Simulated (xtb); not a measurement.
CF3O: energy and gradient calculation

CF3O, multiplicity 2, computed with GFN1-xTB (xtb 6.7.1).

The geometry comes from this level: GFN2-xTB.

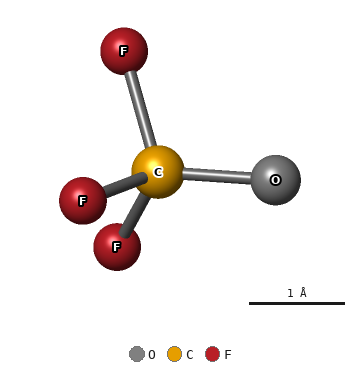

*The input geometry (ball-and-stick view, seen at a tilt).*

Input file (mol.xyz)
```
5

O     -0.85380000     0.11923000     1.02056000
C     -0.05529000     0.00544000     0.04555000
F      1.15302000    -0.50376000     0.43654000
F     -0.47992000    -0.80789000    -0.94471000
F      0.23599000     1.18697000    -0.55794000
```

Hardware: 1 thread of Intel Xeon @ 2.50GHz (Skylake/Cascade Lake), 176 GiB of memory available, shared host.

Launched with:
```bash
xtb mol.xyz -c 0 -u 1 --gfn 1 --grad --json | tee mol.out
```

What the program printed
```
* xtb version 6.7.1
   ID    Z sym.   atoms
    1    8 O      1
    2    6 C      2
    3    9 F      3-5

           -------------------------------------------------
          |                Calculation Setup                |
           -------------------------------------------------

          program call               : xtb mol.xyz -c 0 -u 1 --gfn 1 --grad --json
          coordinate file            : mol.xyz
          omp threads                :                     1

           -------------------------------------------------
          |                 G F N 1 - x T B                 |
           -------------------------------------------------

      * Hamiltonian:
        H0-scaling (s, p, d)           1.850000    2.250000    2.000000
        zeta-weighting                 0.000000
      * Dispersion:
        s8                             2.400000
        a1                             0.630000
        a2                             5.000000
        s9                             0.000000
      * Repulsion:
        kExp                           1.500000
        rExp                           1.000000
      * Coulomb:
        alpha                          2.000000
        third order                    atomic
        anisotropic                    false
      * Halogen bond correction:
        rad-scale                      1.300000
        damping                        0.440000

          ...................................................
          :                      SETUP                      :
          :.................................................:
          :  # basis functions                  20          :
          :  # atomic orbitals                  20          :
          :  # shells                           10          :
          :  # electrons                        31          :
          :  # halogen bonds                     0          :
          :  max. iterations                   250          :
          :  Hamiltonian                  GFN1-xTB          :
          :  restarted?                      false          :
          :  GBSA solvation                  false          :
          :  PC potential                    false          :
          :  electronic temp.          300.0000000     K    :
          :  accuracy                    1.0000000          :
          :  -> integral cutoff          0.2500000E+02      :
          :  -> integral neglect         0.1000000E-07      :
          :  -> SCF convergence          0.1000000E-05 Eh   :
          :  -> wf. convergence          0.2000000E-04 e    :
          :  Broyden damping             0.4000000          :
          :  net charge                          0          :
          :  unpaired electrons                  1          :
          ...................................................

 iter      E             dE          RMSdq      gap      omega  full diag
   1    -22.0304095 -0.220304E+02  0.644E+00   15.55       0.0  T
   2    -22.1476377 -0.117228E+00  0.363E+00   13.48       1.0  T
   3    -22.1341916  0.134461E-01  0.243E+00   13.80       1.0  T
   4    -22.1368455 -0.265392E-02  0.170E+00   13.40       1.0  T
   5    -22.1433760 -0.653051E-02  0.118E+00   13.51       1.0  T
   6    -22.1493122 -0.593617E-02  0.865E-01   13.59       1.0  T
   7    -22.1465240  0.278818E-02  0.106E+00   13.48       1.0  T
   8    -22.1552256 -0.870159E-02  0.243E-01   13.73       1.0  T
   9    -22.1556807 -0.455060E-03  0.573E-02   13.78       1.0  T
  10    -22.1557028 -0.221504E-04  0.204E-02   13.80       2.2  T
  11    -22.1557054 -0.260991E-05  0.705E-03   13.80       6.3  T
  12    -22.1557059 -0.469705E-06  0.122E-03   13.80      36.7  T
  13    -22.1557059 -0.130801E-07  0.466E-05   13.80     959.4  T
  14    -22.1557059 -0.180336E-10  0.157E-05   13.80    2839.6  T

   *** convergence criteria satisfied after 14 iterations ***

         #    Occupation            Energy/Eh            Energy/eV
      -------------------------------------------------------------
         1        2.0000           -0.9691641             -26.3723
       ...           ...                  ...                  ...
        10        2.0000           -0.6431021             -17.4997
        11        2.0000           -0.6194995             -16.8574
        12        2.0000           -0.6186023             -16.8330
        13        2.0000           -0.6174009             -16.8003
        14        2.0000           -0.6165247             -16.7765
        15        1.5757           -0.6042114             -16.4414
        16        1.4243           -0.6036314             -16.4256 (HOMO)
        17                         -0.0964756              -2.6252 (LUMO)
        18                         -0.0530354              -1.4432
        19                         -0.0384398              -1.0460
        20                          0.3507127               9.5434
      -------------------------------------------------------------
                  HL-Gap            0.5071558 Eh           13.8004 eV
             Fermi-level           -0.4769875 Eh          -12.9795 eV

 SCC (total)                   0 d,  0 h,  0 min,  0.008 sec
 SCC setup                      ...        0 min,  0.000 sec (  1.696%)
 Dispersion                     ...        0 min,  0.000 sec (  0.554%)
 classical contributions        ...        0 min,  0.000 sec (  0.269%)
 integral evaluation            ...        0 min,  0.002 sec ( 18.091%)
 iterations                     ...        0 min,  0.003 sec ( 41.010%)
 molecular gradient             ...        0 min,  0.003 sec ( 35.506%)
 printout                       ...        0 min,  0.000 sec (  2.563%)

         :::::::::::::::::::::::::::::::::::::::::::::::::::::
         ::                     SUMMARY                     ::
         :::::::::::::::::::::::::::::::::::::::::::::::::::::
         :: total energy             -22.108442685990 Eh    ::
         :: gradient norm              0.006996955781 Eh/a0 ::
         :: HOMO-LUMO gap             13.800411987073 eV    ::
         ::.................................................::
         :: SCC energy               -22.155705917560 Eh    ::
         :: -> electrostatic           0.080564250640 Eh    ::
         :: repulsion energy           0.048017373588 Eh    ::
         :: dispersion energy         -0.000754142018 Eh    ::
         :: halogen bond corr.         0.000000000000 Eh    ::
         :: add. restraining           0.000000000000 Eh    ::
         :: total charge               0.000000000000 e     ::
         :::::::::::::::::::::::::::::::::::::::::::::::::::::

           -------------------------------------------------
          |                Property Printout                |
           -------------------------------------------------

    * Orbital Energies and Occupations

         #    Occupation            Energy/Eh            Energy/eV
      -------------------------------------------------------------
         1        2.0000           -0.9691641             -26.3723
       ...           ...                  ...                  ...
         4        2.0000           -0.9048964             -24.6235
         5        2.0000           -0.7557966             -20.5663
         6        2.0000           -0.7205241             -19.6065
         7        2.0000           -0.7189207             -19.5628
         8        2.0000           -0.7082090             -19.2713
         9        2.0000           -0.6437788             -17.5181
        10        2.0000           -0.6431021             -17.4997
        11        2.0000           -0.6194995             -16.8574
        12        2.0000           -0.6186023             -16.8330
        13        2.0000           -0.6174009             -16.8003
        14        2.0000           -0.6165247             -16.7765
        15        1.5757           -0.6042114             -16.4414
        16        1.4243           -0.6036314             -16.4256 (HOMO)
        17                         -0.0964756              -2.6252 (LUMO)
        18                         -0.0530354              -1.4432
        19                         -0.0384398              -1.0460
        20                          0.3507127               9.5434
      -------------------------------------------------------------
                  HL-Gap            0.5071558 Eh           13.8004 eV
             Fermi-level           -0.4769875 Eh          -12.9795 eV

  Mulliken/CM5 charges         n(s)   n(p)   n(d)
     1O    -0.30483 -0.34159   1.751  4.553  0.000
     2C     0.83232  0.91789   0.918  2.249  0.000
     3F    -0.16803 -0.18383   1.835  5.333  0.000
     4F    -0.18253 -0.19925   1.824  5.358  0.000
     5F    -0.17692 -0.19322   1.829  5.348  0.000

Wiberg/Mayer (AO) data.
largest (>0.10) Wiberg bond orders for each atom

 ---------------------------------------------------------------------------
     #   Z sym  total        # sym  WBO       # sym  WBO       # sym  WBO
 ---------------------------------------------------------------------------
     1   8 O    1.478 --     2 C    1.238
     2   6 C    3.801 --     1 O    1.238     4 F    0.873     5 F    0.856
                             3 F    0.834
     3   9 F    1.028 --     2 C    0.834
     4   9 F    1.035 --     2 C    0.873
     5   9 F    1.030 --     2 C    0.856
 ---------------------------------------------------------------------------

Topologies differ in total number of bonds
Writing topology from bond orders to xtbtopo.mol

 dipole moment from electron density (au)
     X       Y       Z
   0.2181  -0.0318  -0.2554  total (Debye):    0.857

           -------------------------------------------------
          | TOTAL ENERGY              -22.108442685990 Eh   |
          | GRADIENT NORM               0.006996955781 Eh/α |
          | HOMO-LUMO GAP              13.800411987073 eV   |
           -------------------------------------------------

------------------------------------------------------------------------
------------------------------------------------------------------------
 total:
 *  cpu-time:     0 d,  0 h,  0 min,  0.019 sec
 * ratio c/w:     0.999 speedup
 SCF:
 *  cpu-time:     0 d,  0 h,  0 min,  0.008 sec
 * ratio c/w:     0.998 speedup
```

Standard error
```
normal termination of xtb
```

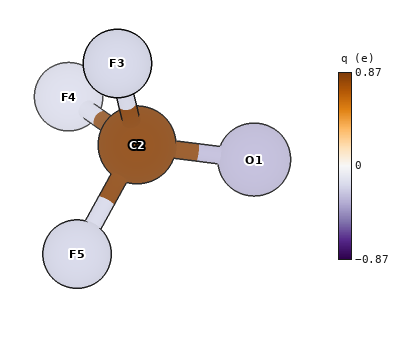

*Mulliken charges, as the colour of each atom (ball-and-stick view, seen at a tilt; atoms are numbered from 1 in the order of the input).*

By element: O −0.30, C +0.83 and F −0.18 to −0.17 e.

Summary

- outcome: converged
- electrons treated: 31
- total energy: −22.108443 hartree
- dispersion energy: −0.000754 hartree
- basis functions: 20
- largest force: 0.272 eV/Å
- dipole moment: 0.86 D
- peak memory: 0.07 GiB
